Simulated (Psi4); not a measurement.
# A workflow on LiO (lithium oxide)

Wanted: a structure relaxation (UPBE-D3(BJ)/6-31G**), then vibrational wavenumbers, then a single-point energy (UCCSD(T)/cc-pVTZ) of LiO (lithium oxide). 

The results are computed with Psi4 1.11.

### 1 Starting point

The species is LiO (2 atoms), meant as a doublet with charge 0. SMILES: `[Li][O]`. The shape is that of a PBE0-D4/def2-TZVP optimisation. The run starts from this shape.

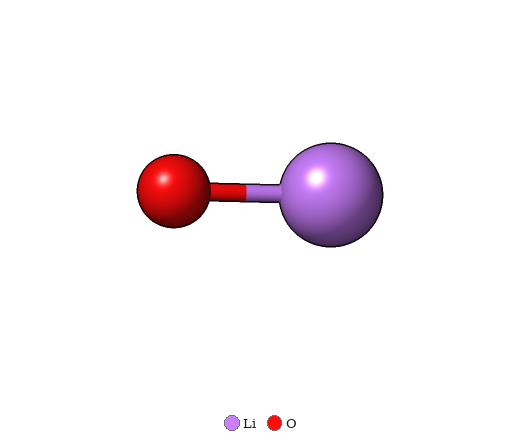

The structure, seen from a chosen angle (lithium purple, oxygen red).

### 2 A structure relaxation at UPBE-D3(BJ)/6-31G(d,p) (density fitting, Cartesian functions) (run 1)

The input, lio.dat:

```
memory 1.6 GB

molecule {
  0 2
  Li
  O 1 r2

  r2 = 1.68068
  units angstrom
}

set globals {
  reference uks
  geom_maxiter 60
}

e_tot, wfn = optimize('pbe-d3(bj)/6-31G**', return_wfn=True)
```

The run is started by

```console
$ psi4 lio.dat lio.out -n 1
```

lio.out:

```text
[...]
  Running in c2v symmetry.
[...]
  Nuclear repulsion =    7.556615807934885
[...]
  Multiplicity = 2
[...]
  Nalpha       = 6
  Nbeta        = 5
[...]
    Number of basis functions: 30
[...]
   @DF-UKS iter   1:   -82.40673440048785   -3.25420e-01   3.21244e-02 ADIIS/DIIS
[...]
   @DF-UKS iter   7:   -82.56680545122659   -7.10543e-14   1.66765e-09 DIIS
[...]
   @S^2 Observed:                7.543221011E-01
[...]
  @DF-UKS Final Energy:   -82.56680545122659
   => Energetics <=
    Nuclear Repulsion Energy =              7.4207497073198034
    One-Electron Energy =                -129.1351593480029294
    Two-Electron Energy =                  49.4859019591136402
    DFT Exchange-Correlation Energy =     -10.3379669315271645
    Empirical Dispersion Energy =          -0.0003308381299466
    VV10 Nonlocal Energy =                  0.0000000000000000
    Total Energy =                        -82.5668054512265854
  UHF NO Occupations:
  HONO-2 :    4 A1 1.9995070
  HONO-1 :    1 B1 1.9987558
[...]
 Multipole Moments:
 ------------------------------------------------------------------------------------
     Multipole            Electronic (a.u.)      Nuclear  (a.u.)        Total (a.u.)
 ------------------------------------------------------------------------------------
 L = 1.  Multiply by 2.5417464519 to convert [e a0] to [Debye]
 Dipole X            :          0.0000000            0.0000000            0.0000000
 Dipole Y            :          0.0000000            0.0000000            0.0000000
 Dipole Z            :         -3.4303048            1.1445350           -2.2857698
 Magnitude           :                                                    2.2857698
[...]
  -Total Gradient:
     Atom            X                  Y                   Z
    ------   -----------------  -----------------  -----------------
       1        0.000000000000     0.000000000000     0.000120146174
       2        0.000000000000     0.000000000000    -0.000191559890
[...]
    Final optimized geometry and variables:
    Molecular point group: c2v
    Full point group: C_inf_v
    Geometry (in Angstrom), charge = 0, multiplicity = 2:
    LI
    O             1          r2
    r2        =    1.7114514782
    Psi4 run time: 0:00:04.58
[...]
```

Standard output:

```text
Optimizer: Optimization complete!
```

It took 5.7 s on 1 thread of Intel Xeon 6975P-C (Granite Rapids), shared host; peak memory 0.27 GiB.

Steps, from the record of the run:

```
step  energy from the first frame kept (eV)  largest force (eV/Å)
   0                                 0.0000                0.4179
   1                                -0.0058                0.1132
   2                                -0.0063                0.0098
```

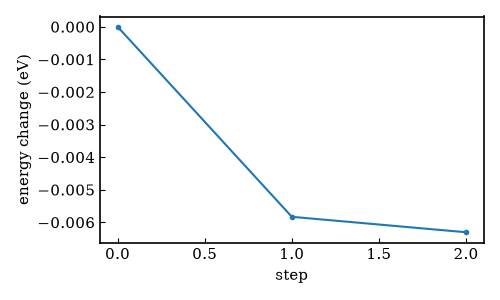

Energy along the run.

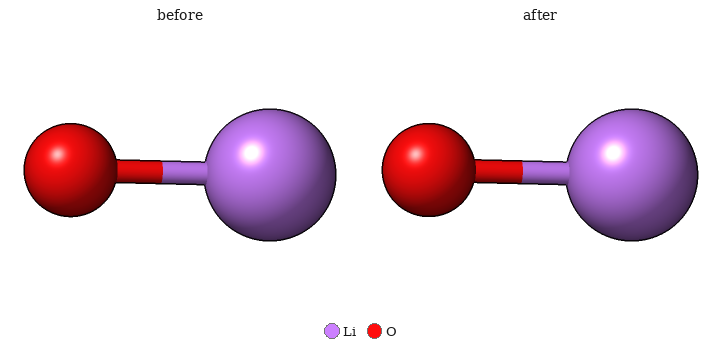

Before and after, at one scale.

After the run. Bond lengths: Li1–O2 1.711 Å.

### 3 The harmonic vibrations at UPBE-D3(BJ)/6-31G(d,p) (density fitting, Cartesian functions) (run 2)

The input, lio.xyz:

```xyz
2
LiO
Li     0.000000     0.000000    -0.078829
O      0.000000     0.000000     1.632622
```

The input, run.py:

```python
import psi4

psi4.set_memory(1600000000)
psi4.set_num_threads(1)
psi4.set_output_file('lio.out', False)

with open('lio.xyz') as f:
    atoms = ''.join(f.readlines()[2:])
geom = psi4.geometry('0 2\n' + atoms + '')

options = {'basis': '6-31G**', 'reference': 'uks', 't': 400.0, 'rotational_symmetry_number': 1}
psi4.set_options(options)

result = psi4.frequency("pbe-d3(bj)")
print(f'total energy {result:.8f} hartree = {result * 27.211386:.5f} eV')
for k, v in sorted(psi4.core.scalar_variables().items()):
    print(f'{k:45s} {v:18.10f}')
```

The run is started by

```console
$ python run.py
```

lio.out:

```text
[...]
  Running in c2v symmetry.
[...]
  Nuclear repulsion =    7.420751780845611
[...]
  Multiplicity = 2
[...]
  Nalpha       = 6
  Nbeta        = 5
[...]
    Number of basis functions: 30
[...]
   @DF-UKS iter   1:   -82.40789609129456   -3.28073e-01   3.19499e-02 ADIIS/DIIS
[...]
  Running in cs symmetry.
[...]
   @DF-UKS iter  10:   -82.56680545123098   -8.02913e-12   7.16339e-09 DIIS
[...]
   @S^2 Observed:                7.543220938E-01
[...]
  @DF-UKS Final Energy:   -82.56680545123098
   => Energetics <=
    Nuclear Repulsion Energy =              7.4207499624293289
    One-Electron Energy =                -129.1351601422238105
    Two-Electron Energy =                  49.4859025205323562
    DFT Exchange-Correlation Energy =     -10.3379669538385350
    Empirical Dispersion Energy =          -0.0003308381303050
    VV10 Nonlocal Energy =                  0.0000000000000000
    Total Energy =                        -82.5668054512309766
  UHF NO Occupations:
  HONO-2 :    4 Ap 1.9995070
  HONO-1 :    1App 1.9987558
[...]
 Multipole Moments:
 ------------------------------------------------------------------------------------
     Multipole            Electronic (a.u.)      Nuclear  (a.u.)        Total (a.u.)
 ------------------------------------------------------------------------------------
 L = 1.  Multiply by 2.5417464519 to convert [e a0] to [Debye]
 Dipole X            :          0.0000000            0.0000000            0.0000000
 Dipole Y            :         -0.0024014            0.0008012           -0.0016002
 Dipole Z            :         -3.4303037            1.1445347           -2.2857690
 Magnitude           :                                                    2.2857696
[...]
  -Total Gradient:
     Atom            X                  Y                   Z
    ------   -----------------  -----------------  -----------------
       1        0.000000000000     0.000000084122     0.000120163845
       2        0.000000000000    -0.000000134116    -0.000191577543
[...]
  ==> Harmonic Vibrational Analysis <==
[...]
  Freq [cm^-1]                 828.2767
[...]
  IR activ [km/mol]            41.4657
[...]
  Total E_0, Enthalpy at 0 [K]                                                          -82.56491850 [Eh]
[...]
  Total H, Enthalpy at  400.00 [K]                                                      -82.56028286 [Eh]
[...]
  Total G, Gibbs energy at  400.00 [K]                                                  -82.59307158 [Eh]
[...]
```

On the terminal:

```text
total energy -82.56680545 hartree = -2246.75721 eV
CURRENT ENERGY                                    -82.5668054511
CURRENT REFERENCE ENERGY                          -82.5668054511
DD SOLVATION ENERGY                                 0.0000000000
DFT FUNCTIONAL TOTAL ENERGY                       -82.5664746129
DFT TOTAL ENERGY                                  -82.5668054511
DFT VV10 ENERGY                                     0.0000000000
DFT XC ENERGY                                     -10.3379669785
DISPERSION CORRECTION ENERGY                       -0.0003308381
ENTHALPY                                          -82.5602828619
ENTHALPY CORRECTION                                 0.0065225892
FINDIF NUMBER                                       5.0000000000
GIBBS FREE ENERGY                                 -82.5930715753
GIBBS FREE ENERGY CORRECTION                       -0.0262661242
GRID ELECTRONS ALPHA                                6.0000054786
GRID ELECTRONS BETA                                 5.0000018713
GRID ELECTRONS TOTAL                               11.0000073498
NUCLEAR REPULSION ENERGY                            7.4207517808
ONE-ELECTRON ENERGY                              -129.1351631425
PBE-D3(BJ) DISPERSION CORRECTION ENERGY            -0.0003308381
PCM POLARIZATION ENERGY                             0.0000000000
PE ENERGY                                           0.0000000000
SCF ITERATION ENERGY                              -82.5668054511
SCF ITERATIONS                                     11.0000000000
SCF TOTAL ENERGY                                  -82.5668054511
THERMAL ENERGY                                    -82.5615495861
THERMAL ENERGY CORRECTION                           0.0052558650
TWO-ELECTRON ENERGY                                49.4859037272
ZERO K ENTHALPY                                   -82.5649184978
ZPVE                                                0.0018869532
```

Wall time 7.8 s (1 thread of Intel Xeon 6975P-C (Granite Rapids), shared host); peak memory 0.26 GiB.

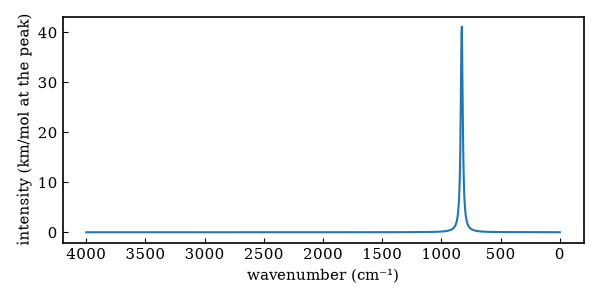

Harmonic infrared spectrum, unscaled, lines broadened by 10 cm⁻¹.

### 4 A single-point energy at UCCSD(T)/cc-pVTZ (run 3)

The input, lio.inp:

```
memory 1600 MB

molecule {
  0 2
  Li     0.000000     0.000000    -0.078829
  O      0.000000     0.000000     1.632622
  symmetry c1
}

set {
  reference uhf
  scf_type pk
  freeze_core true
}

result, w = energy('ccsd(t)/cc-pVTZ', return_wfn=True)
print_variables()
```

The run is started by

```console
$ psi4 lio.inp lio.out -n 1
```

lio.out:

```text
[...]
  Running in c1 symmetry.
[...]
  Nuclear repulsion =    7.420751780845611
[...]
  Multiplicity = 2
[...]
  Nalpha       = 6
  Nbeta        = 5
[...]
    Number of basis functions: 60
[...]
   @UHF iter   1:   -82.24368062122477   -9.62944e-01   6.35228e-03 DIIS/ADIIS
[...]
   @UHF iter  12:   -82.30921650578463   -1.01750e-11   8.63983e-09 DIIS
[...]
   @S^2 Observed:                7.590216537E-01
[...]
    Orbital Energies [Eh]
    ---------------------
    Alpha Occupied:
       1A    -20.469737     2A     -2.445217     3A     -1.173264
       4A     -0.493369     5A     -0.423125     6A     -0.400695
    Alpha Virtual:
       7A     -0.006024     8A      0.035750     9A      0.038261
      10A      0.063260    11A      0.130496    12A      0.130766
      13A      0.134531    14A      0.195241    15A      0.205962
      16A      0.206252    17A      0.244872    18A      0.256799
      19A      0.319392    20A      0.457681    21A      0.462443
      22A      0.520488    23A      0.523915    24A      0.523916
      25A      0.524904    26A      0.525254    27A      0.547816
[...]
  @UHF Final Energy:   -82.30921650578463
   => Energetics <=
    Nuclear Repulsion Energy =              7.4207517808456114
    One-Electron Energy =                -129.4449645690391435
    Two-Electron Energy =                  39.7149962824089116
    Total Energy =                        -82.3092165057846330
  UHF NO Occupations:
  HONO-2 :    4  A 1.9982314
  HONO-1 :    5  A 1.9979727
  HONO-0 :    6  A 1.0000000
  LUNO+0 :    7  A 0.0020273
  LUNO+1 :    8  A 0.0017686
[...]
 Multipole Moments:
 ------------------------------------------------------------------------------------
     Multipole            Electronic (a.u.)      Nuclear  (a.u.)        Total (a.u.)
 ------------------------------------------------------------------------------------
 L = 1.  Multiply by 2.5417464519 to convert [e a0] to [Debye]
 Dipole X            :         -0.0000000            0.0000000           -0.0000000
 Dipole Y            :         -0.0000000            0.0000000           -0.0000000
 Dipole Z            :         -3.8393079            1.1445347           -2.6947733
 Magnitude           :                                                    2.6947733
[...]
      * MP2 total energy                      =  -82.515861806593534
[...]
      * CCSD total energy                     =  -82.525789630933446
[...]
      * CCSD(T) total energy                     =  -82.532287997083742
[...]
```

Wall time 11 s (1 thread of Intel Xeon 6975P-C (Granite Rapids), shared host); peak memory 0.37 GiB.

### 5 What came out

```
                                                                           quantity             value
                                run 1, UPBE-D3(BJ)/6-31G**: total energy at the end      -82.56681 Eh
                                          run 1, UPBE-D3(BJ)/6-31G**: dipole moment            5.81 D
                     run 1, UPBE-D3(BJ)/6-31G**: HOMO energy (highest over α and β)          -4.03 eV
                      run 1, UPBE-D3(BJ)/6-31G**: LUMO energy (lowest over α and β)          -3.31 eV
                                            run 1, UPBE-D3(BJ)/6-31G**: bond length           1.711 Å
                                      run 1, UPBE-D3(BJ)/6-31G**: dispersion energy      -0.87 kJ/mol
                                                   run 1, UPBE-D3(BJ)/6-31G**: ⟨S²⟩             0.754
                                    run 2, UPBE-D3(BJ)/6-31G**: harmonic wavenumber          828 cm⁻¹
                                      run 2, UPBE-D3(BJ)/6-31G**: zero-point energy        5.0 kJ/mol
 run 2, UPBE-D3(BJ)/6-31G**: ideal-gas entropy at 400 K (symmetry number 1 as used)  51.4 cal/(mol K)
                                              run 3, UCCSD(T)/cc-pVTZ: total energy      -82.53229 Eh
run 3, UCCSD(T)/cc-pVTZ: HOMO energy (Hartree–Fock orbitals) (highest over α and β)          -9.44 eV
 run 3, UCCSD(T)/cc-pVTZ: LUMO energy (Hartree–Fock orbitals) (lowest over α and β)          -0.16 eV
               run 3, UCCSD(T)/cc-pVTZ: correlation energy (2 core orbitals frozen)        -223.1 mEh
                                            run 3, UCCSD(T)/cc-pVTZ: (T) correction         -6.50 mEh
                         run 3, UCCSD(T)/cc-pVTZ: ⟨S²⟩ of the reference determinant             0.759
                                             run 3, UCCSD(T)/cc-pVTZ: T1 diagnostic             0.024
```

**Reading.** The optimisation (run 1, UPBE-D3(BJ)/6-31G**) took 3 steps and changed the energy by -0.006 eV. The one mode (run 2, UPBE-D3(BJ)/6-31G**) is real, so the shape is a minimum at this level. The triples (run 3, UCCSD(T)/cc-pVTZ) make up 2.9 % of the correlation energy.
